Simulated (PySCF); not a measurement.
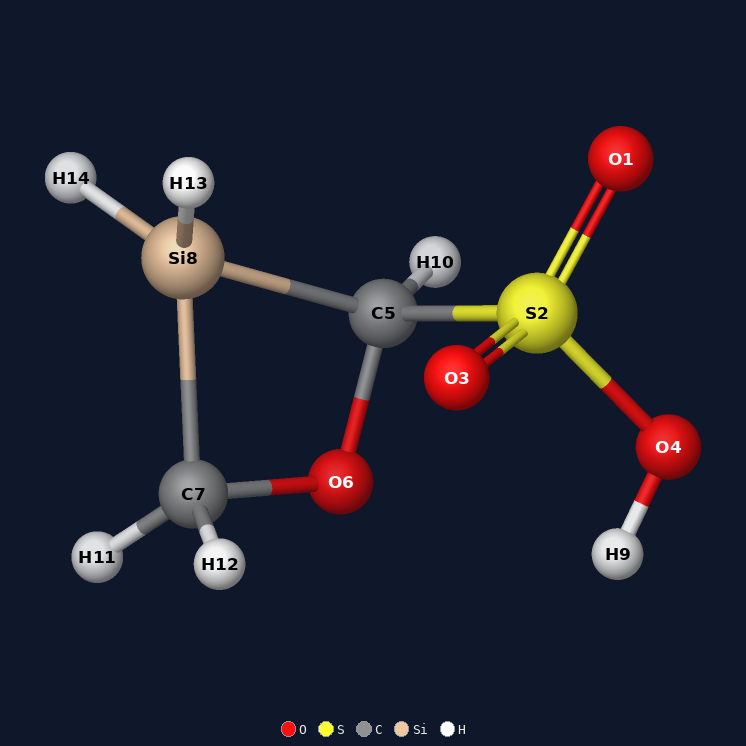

The geometry was computed by an optimisation with GFN2-xTB. No frequency run is at hand to confirm it as a minimum. Method: B3LYP/pcJ-1 indirect spin-spin coupling, non-relativistic, gas phase (PySCF 2.14.0). Isotopes: 13C, 1H, 17O, 33S, 29Si.

Give the spin–spin coupling constants of these pairs, with the number of bonds between them: C5/Si8, C7/Si8, Si8/H13, Si8/H14.

```csv
pair,bonds apart,J (Hz)
"C5, Si8",1,−42.0
"C7, Si8",1,−50.9
"Si8, H13",1,−278.3
"Si8, H14",1,−211.2
```

The geometry is semi-empirical. Around Si such bond lengths and angles can be off by a tenth of an ångström or more and by several degrees, and values that hang on the shape move with them.

Cost: the B3LYP/pcJ-1 indirect spin-spin coupling run behind this (14 atoms in its input) took 2.2 min on one thread of Arm Neoverse N1, with a peak memory of 1.2 GiB. The host was shared, so the time is rough.
